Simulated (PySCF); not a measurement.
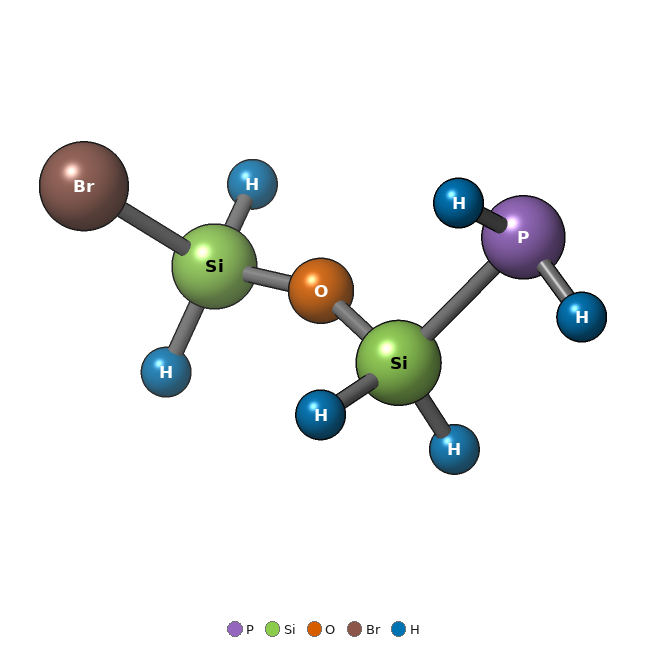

Geometry: an image of a reaction path computed with GFN2-xTB, not a minimum. Properties computed with PBE0/pcSseg-1, gas phase (PySCF 2.14.0).

Predict the main results.

The species is BrH₆OPSi₂ (`P[SiH2]O[SiH2]Br`).
- dipole moment: 1.78 D
- HOMO energy (Kohn–Sham orbital): −7.72 eV
- LUMO energy (Kohn–Sham orbital): −0.18 eV
- HOMO–LUMO gap: 7.54 eV

Time and hardware: the PBE0/pcSseg-1 NMR shielding run behind this (11 atoms in its input) took 34 s (wall time) on one thread of AMD EPYC, with a peak memory of 0.88 GiB. The host was shared, so the time is rough.
